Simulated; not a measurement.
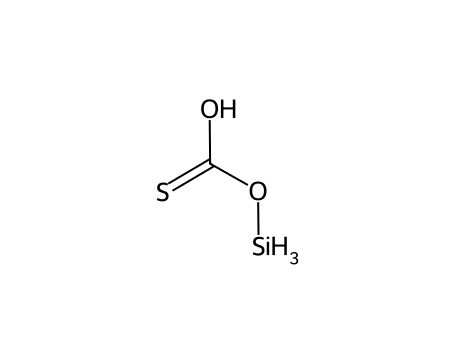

Simulated data, not a measurement (program: the program).

Skeletal drawing of a molecule.

**Write the SMILES.**

OC(=S)O[SiH3]

**Give the formula, hydrogens included.**

CH4O2SSi.

**An optimisation with PBE0-D4/def2-TZVP gave a structure of which point group?**

Cs.

The PBE0-D4/def2-TZVP relaxation behind this (9 atoms in its input) took 32 s of wall time on 4 threads of Arm Neoverse V1. The host was shared, and the program was a development build.
